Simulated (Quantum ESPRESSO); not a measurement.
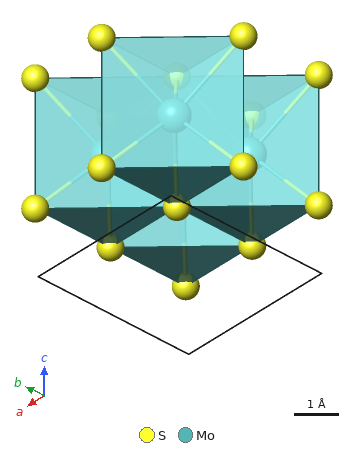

Starting structure of a free-standing layer of MoS₂ (a generated structure, set up in P-6m2). Style: polyhedral. Shown: the 2 × 2 repeat of the cell, outlined in the plane, without the vacuum, from a free direction.

The run lets the atoms move in a fixed cell.

All numbers below come from Quantum ESPRESSO 7.5, Kohn-Sham DFT of a periodic cell, PBEsol, PseudoDojo 0.4.1 SR PBEsol standard.

The input:
```
&CONTROL
  calculation = 'relax'
  prefix = 'pwscf'
  outdir = './tmp'
  pseudo_dir = './pseudo'
  tprnfor = .true.
  disk_io = 'low'
  nstep = 40
  forc_conv_thr = 0.0004
  etot_conv_thr = 1d-05
/
&SYSTEM
  ibrav = 0
  nat = 3
  ntyp = 2
  ecutwfc = 80
  nbnd = 20
  occupations = 'smearing'
  smearing = 'gaussian'
  degauss = 0.00146997
/
&ELECTRONS
  conv_thr = 6d-10
  electron_maxstep = 120
  mixing_beta = 0.5
/
&IONS
  ion_dynamics = 'bfgs'
/
ATOMIC_SPECIES
S     32.0600 S.upf
Mo    95.9500 Mo.upf
CELL_PARAMETERS angstrom
   3.2242200000    0.0000000000    0.0000000000
  -1.6121100000    2.7922564274    0.0000000000
   0.0000000000    0.0000000000   21.1300000000
ATOMIC_POSITIONS crystal
S      0.6666666667    0.3333333333    0.4259346900
Mo     0.3333333333    0.6666666667    0.5000000000
S      0.6666666667    0.3333333333    0.5740653100
K_POINTS automatic
10 10 1 0 0 0
```

Command:
```bash
OMP_NUM_THREADS=1 pw.x -in pw.in > pw.out
```

Where does the relaxation end?

Answer. The largest moves, 0.034 Å, are those of S atoms. Mo stays in place. The cell doesn't change. Among the contacts that change: Mo–S 2.432 → 2.410 Å. The energy falls by 7.2 meV per atom in 4 geometry steps. Largest force component: 0.62 eV/Å at the start, under 0.0001 eV/Å at the end. Cost: 5 min on 1 thread of AMD EPYC 7R43 64-Core Processor (Zen 3) (shared host), peak memory 0.22 GiB.
